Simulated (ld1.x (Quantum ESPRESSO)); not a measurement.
# Pseudopotential generation for titanium: PAW, PBE

Task: generate the file, and judge it by its errors in other configurations, its logarithmic derivatives, its ghosts and its cutoff.

Method: ld1.x (Quantum ESPRESSO) 7.5, PBE, scalar-relativistic.

## Step 1: Starting point

The settings as typed:

| Property | Result |
| --- | --- |
| element | titanium (Ti, Z = 22) |
| type | PAW |
| frozen core | [Ne] |
| valence charge | 12 |
| reference configuration | 3s2 3p6 3d2 4s2 4p0 |
| partial waves | 3s (bound): rcut 1.70, rcutus 1.95 bohr; 4s (bound): rcut 1.70, rcutus 1.95 bohr; 3p (bound): rcut 1.80, rcutus 2.15 bohr; 4p (bound, empty): rcut 1.80, rcutus 2.15 bohr; 3d (bound): rcut 2.10, rcutus 2.40 bohr; 3d channel at 2.35 Ry: rcut 2.10, rcutus 2.40 bohr |
| local potential | all-electron potential smoothed inside 1.90 bohr (lloc = -1) |
| core correction | Bessel-smoothed model core, default radius (core density twice the valence density) |
| augmentation charge | BESSEL, radius 1.25 bohr |

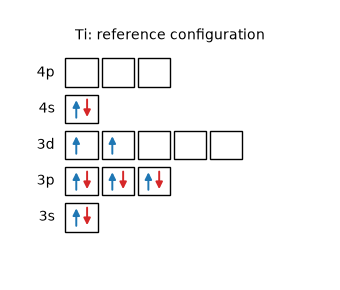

The outer shells as boxes. The arrows follow Hund's rule for the drawing; the calculation itself is spin-unpolarised.

## Step 2: Generating the potential

Ti.in

```
 &input
   title='Ti', zed=22., rel=1, dft='PBE', iswitch=3,
   config='[Ar] 3d2 4s2 4p0',
   nld=3, rlderiv=2.60, eminld=-7.0, emaxld=5.0, deld=0.02
 /
 &inputp
   pseudotype=3, lpaw=.true., tm=.true., lloc=-1, rcloc=1.90,
   nlcc=.true., new_core_ps=.true.,
   which_augfun='BESSEL', rmatch_augfun=1.25,
   file_pseudopw='Ti.UPF', file_wfcaegen='ae.wfc', file_wfcncgen='nc.wfc', file_beta='beta', file_chi='chi', file_wfcusgen='us.wfc'
 /
6
3S  1  0   2.00   0.00  1.70  1.95  0.0
4S  2  0   2.00   0.00  1.70  1.95  0.0
3P  2  1   6.00   0.00  1.80  2.15  0.0
4P  3  1   0.00   0.00  1.80  2.15  0.0
3D  3  2   2.00   0.00  2.10  2.40  0.0
3D  3  2   0.00   2.35  2.10  2.40  0.0
 &test
   configts(1)='3s2 3p6 3d2 4s2 4p0'
 /
```

Launch:

```
$ ld1.x < Ti.in > Ti.out
```

The output, Ti.out (without the banner and most projector matrices):

```text
     Program LD1 v.7.5
     --------------------------- All-electron run ----------------------------

     Ti
     scalar relativistic calculation

     atomic number is 22.00
     dft =PBE   lsd =0 sic =0 latt =0  beta=0.20 tr2=1.0E-14
     Exchange-correlation= PBE
                           (   1   4   3   4   0   0   0)
     mesh =1177 r(mesh) = 100.37945 a.u. xmin = -7.00 dx = 0.01250
     1 Ry =  13.60569312 eV, c = 137.03599908

     n l     nl                  e(Ry)          e(Ha)          e(eV)
     1 0     1S 1( 2.00)      -357.8563      -178.9282     -4868.8833
     2 0     2S 1( 2.00)       -39.4641       -19.7321      -536.9370
     2 1     2P 1( 6.00)       -32.6525       -16.3262      -444.2596
     3 0     3S 1( 2.00)        -4.6035        -2.3017       -62.6334
     3 1     3P 1( 6.00)        -2.8562        -1.4281       -38.8608
     3 2     3D 1( 2.00)        -0.3130        -0.1565        -4.2588
     4 0     4S 1( 2.00)        -0.3283        -0.1641        -4.4667
     4 1     4P 1( 0.00)        -0.1078        -0.0539        -1.4663

     final scf error:  4.4E-15 reached in  24 iterations

     Etot =   -1707.131133 Ry,    -853.565567 Ha,  -23226.702321 eV

     Ekin =    1721.499962 Ry,     860.749981 Ha,   23422.200193 eV
     Encl =   -4058.485530 Ry,   -2029.242765 Ha,  -55218.508665 eV
     Eh   =     713.696309 Ry,     356.848154 Ha,    9710.332963 eV
     Exc  =     -83.841874 Ry,     -41.920937 Ha,   -1140.726812 eV

     normalization and overlap integrals

     s(1S/1S) =  1.000000  <r> =   0.0696  <r2> =    0.0065  r(max) =   0.0455
     s(2S/2S) =  1.000000  <r> =   0.3249  <r2> =    0.1249  r(max) =   0.2682
     s(2P/2P) =  1.000000  <r> =   0.2899  <r2> =    0.1037  r(max) =   0.2196
     s(3S/3S) =  1.000000  <r> =   1.0069  <r2> =    1.1699  r(max) =   0.8685
     s(3P/3P) =  1.000000  <r> =   1.0860  <r2> =    1.3907  r(max) =   0.9016
     s(3D/3D) =  1.000000  <r> =   1.6171  <r2> =    3.5729  r(max) =   0.9841
     s(4S/4S) =  1.000000  <r> =   3.5139  <r2> =   14.2499  r(max) =   2.9196
     s(4P/4P) =  1.000000  <r> =   4.8655  <r2> =   27.9402  r(max) =   3.7960

     ------------------------ End of All-electron run ------------------------

     --------------------- Generating PAW atomic setup --------------------

      Generating local potential from pseudized AE potential:
      Matching radius rcloc =   1.9000

      Local pseudo, rcloc= 1.885 Estimated cut-off energy=     6.95 Ry

      Computing core charge for nlcc:

       r > 0.52 : true rho core
      Core charge pseudized with two Bessel functions
      Integrated core pseudo-charge :   6.26
      Wfc-us  3S rcutus= 1.933  Estimated cut-off energy=    15.00 Ry
      Wfc-us  4S rcutus= 1.933  Estimated cut-off energy=    31.02 Ry
      Wfc-us  3P rcutus= 2.136  Estimated cut-off energy=    18.98 Ry
      Wfc-us  4P rcutus= 2.136  Estimated cut-off energy=    36.06 Ry
      Wfc-us  3D rcutus= 2.420  Estimated cut-off energy=    19.86 Ry
      Wfc-us  3D rcutus= 2.420  Estimated cut-off energy=    18.88 Ry

     Required augmentation: BESSEL   radius:    1.250000
     Suggested rho cutoff for augmentation:  62.18 Ry

     Estimated PAW energy = -183.208274 Ryd

     The PAW screened D coefficients
    -0.75040     1.30335     0.00000     0.00000     0.00000     0.00000
     1.30335     0.55498     0.00000     0.00000     0.00000     0.00000
     0.00000     0.00000    -2.33202    -0.02616     0.00000     0.00000
     0.00000     0.00000    -0.02616    -0.46602     0.00000     0.00000
     0.00000     0.00000     0.00000     0.00000    -0.59746     0.12178
     0.00000     0.00000     0.00000     0.00000     0.12178     0.40218

     The PAW descreened D coefficients (US)
     1.18353    -0.76035     0.00000     0.00000     0.00000     0.00000
    -0.76035    -1.32520     0.00000     0.00000     0.00000     0.00000
     0.00000     0.00000     3.59619    -1.26070     0.00000     0.00000
     0.00000     0.00000    -1.26070    -2.09787     0.00000     0.00000
     0.00000     0.00000     0.00000     0.00000     4.80538     2.82061
     0.00000     0.00000     0.00000     0.00000     2.82061     1.21475

     ------------------- End of pseudopotential generation -------------------

     [... the all-electron block is printed once more ...]


     Computing logarithmic derivative in   2.59277
     Computing logarithmic derivative in   2.59277
     Computing the partial wave expansion
     R is outside the sphere for l=    0 j= 0.00
     R is outside the sphere for l=    0 j= 0.00
     R is outside the sphere for l=    1 j= 0.00
     R is outside the sphere for l=    1 j= 0.00
     R is outside the sphere for l=    2 j= 0.00
     R is outside the sphere for l=    2 j= 0.00

     ---------------------- Testing the pseudopotential ----------------------

     Ti
     scalar relativistic calculation

     atomic number is 22.00   valence charge is 12.00
     dft = SLA  PW   PBX  PBC   lsd =0 sic =0 latt =0  beta=0.20 tr2=1.0E-14
     mesh =1177 r(mesh) = 100.37945 xmin = -7.00 dx = 0.01250

     n l     nl             e AE (Ry)        e PS (Ry)    De AE-PS (Ry)
     1 0     3S   1( 2.00)       -4.60347       -4.60345       -0.00002
     2 1     3P   1( 6.00)       -2.85621       -2.85619       -0.00002
     3 2     3D   1( 2.00)       -0.31302       -0.31300       -0.00002
     2 0     4S   1( 2.00)       -0.32830       -0.32830       -0.00000
     3 1     4P   1( 0.00)       -0.10777       -0.10777       -0.00000

     eps = 1.0E-15  iter =  8

     Etot =   -1707.131133 Ry,    -853.565567 Ha,  -23226.702321 eV
     Etotps =  -183.208222 Ry,     -91.604111 Ha,   -2492.674852 eV

     Ekin =     136.946369 Ry,      68.473184 Ha,    1863.250265 eV
     Encl =    -329.312428 Ry,    -164.656214 Ha,   -4480.523837 eV
     Ehrt =      92.999755 Ry,      46.499877 Ha,    1265.326124 eV
     Ecxc =     -83.841918 Ry,     -41.920959 Ha,   -1140.727405 eV
     (Ecc =     -24.074225 Ry,     -12.037113 Ha,    -327.546523 eV)

     ---------------------- End of pseudopotential test ----------------------
```

Wall time 1.6 s (1 thread, shared host). (Generation and the later configuration tests together.)

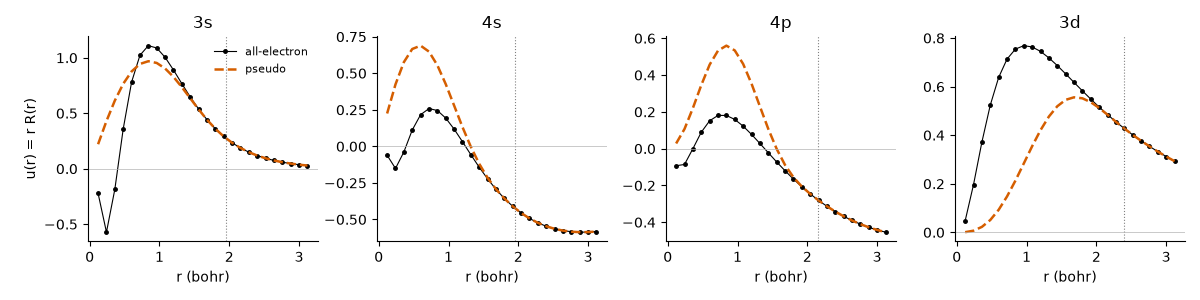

All-electron and pseudo partial waves (3s, 4s, 4p, 3d), with the matching radii dotted. The curves join 26 sampled radii, too few to resolve the innermost nodes.

## Step 3: Transferability test

Ti.test.in

```
 &input
   title='Ti', zed=22., rel=1, dft='PBE', iswitch=2,
   config='[Ar] 3d2 4s2 4p0'
 /
 &test
   file_pseudo='Ti.UPF', nconf=8,
   configts(1)='3s2 3p6 3d2 4s2 4p0',
   configts(2)='3s2 3p6 3d2 4s1 4p0',
   configts(3)='3s2 3p6 3d2 4s0 4p0',
   configts(4)='3s2 3p6 3d1 4s0 4p0',
   configts(5)='3s2 3p6 3d1 4s2 4p0',
   configts(6)='3s2 3p6 3d2.5 4s1.5 4p0',
   configts(7)='3s2 3p6 3d3 4s0 4p0',
   configts(8)='3s2 3p6 3d2 4s1 4p1'
 /
```

Launch:

```
$ ld1.x < Ti.test.in > Ti.test.out
```

Ti.test.out, the pseudopotential blocks:

```text
     ---------------------- Testing the pseudopotential ----------------------

     Ti
     scalar relativistic calculation

     atomic number is 22.00   valence charge is 12.00
     dft =SLA  PW   PBX  PBC   lsd =0 sic =0 latt =0  beta=0.20 tr2=1.0E-14
     mesh =1177 r(mesh) = 100.37945 xmin = -7.00 dx = 0.01250

     n l     nl             e AE (Ry)        e PS (Ry)    De AE-PS (Ry)
     1 0     3S   1( 2.00)       -4.60347       -4.60345       -0.00002
     2 1     3P   1( 6.00)       -2.85621       -2.85619       -0.00002
     3 2     3D   1( 2.00)       -0.31302       -0.31300       -0.00002
     2 0     4S   1( 2.00)       -0.32830       -0.32830       -0.00000
     3 1     4P   1( 0.00)       -0.10777       -0.10777       -0.00000

     eps = 1.0E-15  iter =  8

     Etot =   -1707.131133 Ry,    -853.565567 Ha,  -23226.702321 eV
     Etotps =  -183.208222 Ry,     -91.604111 Ha,   -2492.674852 eV

     Ekin =     136.946369 Ry,      68.473184 Ha,    1863.250265 eV
     Encl =    -329.312428 Ry,    -164.656214 Ha,   -4480.523837 eV
     Ehrt =      92.999755 Ry,      46.499877 Ha,    1265.326124 eV
     Ecxc =     -83.841918 Ry,     -41.920959 Ha,   -1140.727405 eV
     (Ecc =     -24.074225 Ry,     -12.037113 Ha,    -327.546523 eV)

     ---------------------- End of pseudopotential test ----------------------

     ---------------------- Testing the pseudopotential ----------------------

     Ti
     [...]
     n l     nl             e AE (Ry)        e PS (Ry)    De AE-PS (Ry)
     1 0     3S   1( 2.00)       -5.13888       -5.13826       -0.00062
     2 1     3P   1( 6.00)       -3.39209       -3.39149       -0.00060
     3 2     3D   1( 2.00)       -0.83550       -0.83498       -0.00052
     2 0     4S   1( 1.00)       -0.76075       -0.76069       -0.00006
     3 1     4P   1( 0.00)       -0.48549       -0.48550        0.00001

     eps = 5.3E-15  iter = 22

     Etot =   -1706.591160 Ry,    -853.295580 Ha,  -23219.355616 eV
     Etotps =  -182.668233 Ry,     -91.334117 Ha,   -2485.327924 eV
     dEtot_ae =       0.539973 Ry
     dEtot_ps =       0.539989 Ry,   Delta E=      -0.000016 Ry

     [...]
     ---------------------- End of pseudopotential test ----------------------

     ---------------------- Testing the pseudopotential ----------------------

     Ti
     [...]
     n l     nl             e AE (Ry)        e PS (Ry)    De AE-PS (Ry)
     1 0     3S   1( 2.00)       -5.77330       -5.77231       -0.00099
     2 1     3P   1( 6.00)       -4.02515       -4.02454       -0.00061
     3 2     3D   1( 2.00)       -1.44648       -1.44628       -0.00021
     2 0     4S   1( 0.00)       -1.24186       -1.24196        0.00009
     3 1     4P   1( 0.00)       -0.91224       -0.91221       -0.00003

     eps = 2.7E-15  iter = 18

     Etot =   -1705.593615 Ry,    -852.796807 Ha,  -23205.783315 eV
     Etotps =  -181.670674 Ry,     -90.835337 Ha,   -2471.755438 eV
     dEtot_ae =       1.537519 Ry
     dEtot_ps =       1.537549 Ry,   Delta E=      -0.000030 Ry

     [...]
     ---------------------- End of pseudopotential test ----------------------

     ---------------------- Testing the pseudopotential ----------------------

     Ti
     [...]
     n l     nl             e AE (Ry)        e PS (Ry)    De AE-PS (Ry)
     1 0     3S   1( 2.00)       -6.98557       -6.98762        0.00205
     2 1     3P   1( 6.00)       -5.21266       -5.21966        0.00701  !
     3 2     3D   1( 1.00)       -2.54976       -2.56204        0.01228  !
     2 0     4S   1( 0.00)       -1.94362       -1.95284        0.00923  !
     3 1     4P   1( 0.00)       -1.53584       -1.55123        0.01540  !

     eps = 9.5E-15  iter = 15

     Etot =   -1703.612957 Ry,    -851.806478 Ha,  -23178.835093 eV
     Etotps =  -179.685615 Ry,     -89.842808 Ha,   -2444.747340 eV
     dEtot_ae =       3.518176 Ry
     dEtot_ps =       3.522607 Ry,   Delta E=      -0.004431 Ry

     [...]
     ---------------------- End of pseudopotential test ----------------------
```

4 tests gave no usable energy difference (3s2 3p6 3d1 4s2 4p0; 3s2 3p6 3d2.5 4s1.5 4p0; 3s2 3p6 3d3 4s0 4p0; 3s2 3p6 3d2 4s1 4p1); the test run stopped with "negative rho".

The tests as a table, with energies relative to 3s2 3p6 3d2 4s2 4p0.

| valence configuration | charge | ΔE all-electron (eV) | error AE − PS (meV) |
| --- | --- | --- | --- |
| 3s2 3p6 3d2 4s1 4p0 | +1 | 7.347 | -0.2 |
| 3s2 3p6 3d2 4s0 4p0 | +2 | 20.919 | -0.4 |
| 3s2 3p6 3d1 4s0 4p0 | +3 | 47.867 | -60 |

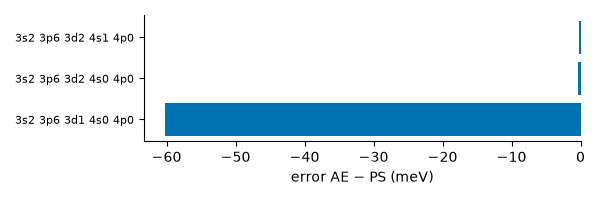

Error of the potential in each test configuration.

## Step 4: Does it scatter like the atom?

Taken from the files of the generation run. The phase is arctan(r·u′/u) with u = r·R, unwrapped, with energies in Ry. A pole is an energy at which the radial function vanishes at the test radius. The pseudo phase is shifted by a multiple of π to meet the all-electron one at the reference energy. Levels narrower than the energy grid can be missing from the poles. Left out: s, where the overlap operator is not positive , so their phases aren't trusted. The last column is the largest difference on the grid between −1 and +1 Ry.

```tsv
channel	radius (bohr)	reference (Ry)	poles AE	poles PS	window around the reference with phases within 0.05 rad (Ry)	largest difference near zero (rad)
p	2.59	-0.11	-2.79, 3.41	-2.79, 2.69	below 1.0	0.043
d	2.59	-0.31	-0.02, 4.78	-0.02, 4.65	the whole range	0.004
```

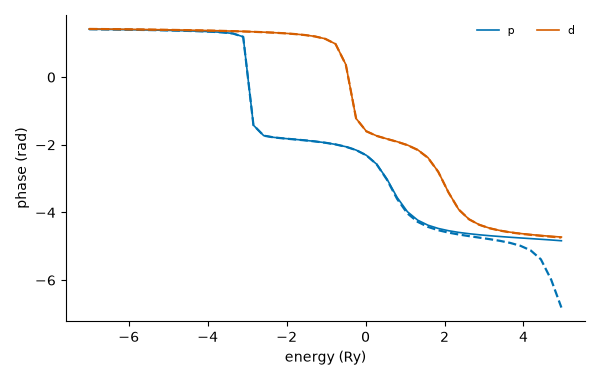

Phases by channel: all-electron solid, pseudo dashed.

## Step 5: Plane-wave convergence, by spherical Bessel functions

This step uses the generator's waves and projectors in a separate script. Basis: spherical Bessel functions vanishing at 20 bohr, q² up to the cutoff; potential fixed at the reference.

No cutoffs are read. The overlap operator is not positive in s (lowest eigenvalue -0.399), so the test is not defined there. The ghost test is not conclusive.

## Step 6: Outcome

| quantity | value |
| --- | --- |
| cutoffs | not determined |
| bound ghosts | not determined |
| largest test error (AE − PS) | -60 meV, for 3s2 3p6 3d1 4s0 4p0 (4 tests unsolved) |
| largest phase difference near zero energy, channels read | 0.043 rad |
| lowest eigenvalue of the overlap (Bessel basis) | -0.399 (s) |

The overlap operator is not positive definite in s, so a plane-wave run would break down once the basis is large enough. The worst unpolarised test, 3s2 3p6 3d1 4s0 4p0, is off by 60 meV on 47.9 eV; by total energies transferability rates as fair where solved. That test lies far up in energy; among those under 40 eV, nearer to bonding, the largest error is 0.4 meV. The test run broke off, so later configurations gave nothing; the verdict rests on few tests. No cutoffs are read. Ghosts could not be judged. Near zero energy the largest phase difference among the channels read is 0.04 rad, in the p channel. These are tests on the free atom; a crystal test is still owed.
